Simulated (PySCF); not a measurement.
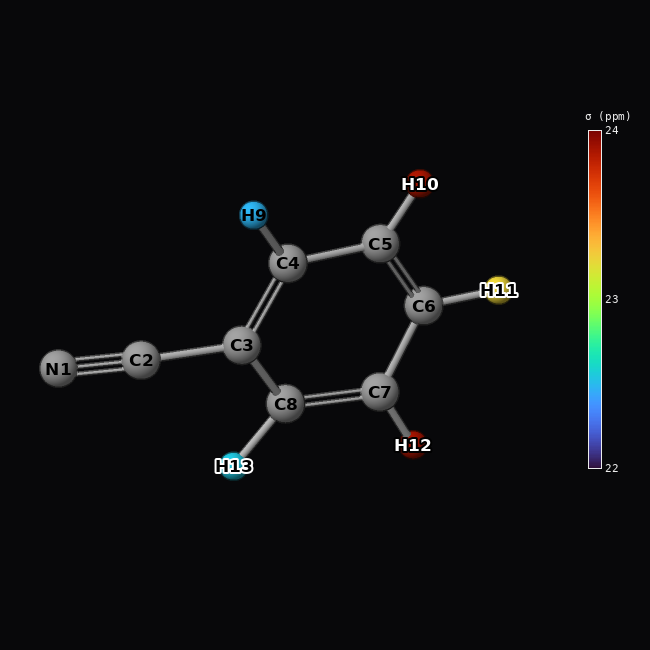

Atoms are coloured by their isotropic NMR shieldings (H only, the others grey). Geometry: a frame of a GFN2-xTB molecular-dynamics simulation, not a minimum. Method: GIAO PBE0/pcSseg-1 NMR shielding, non-relativistic, gas phase (PySCF 2.14.0).

### Which H atom is the most shielded (lowest chemical shift)?

H12 (23.89 ppm).

### Which H atom is the least shielded (highest chemical shift)?

H9 (22.48 ppm).

### How wide is the range of H shifts?

1.41 ppm.

Give the isotropic NMR shieldings of the H atoms atom by atom.

```json
{"atom": "H9", "σ (ppm)": "22.48"}
{"atom": "H10", "σ (ppm)": "23.87"}
{"atom": "H11", "σ (ppm)": "23.24"}
{"atom": "H12", "σ (ppm)": "23.89"}
{"atom": "H13", "σ (ppm)": "22.54"}
```

Cost: the PBE0/pcSseg-1 NMR shielding run behind this (13 atoms in its input) needed 44 s (wall time) on one thread (processor not recorded).
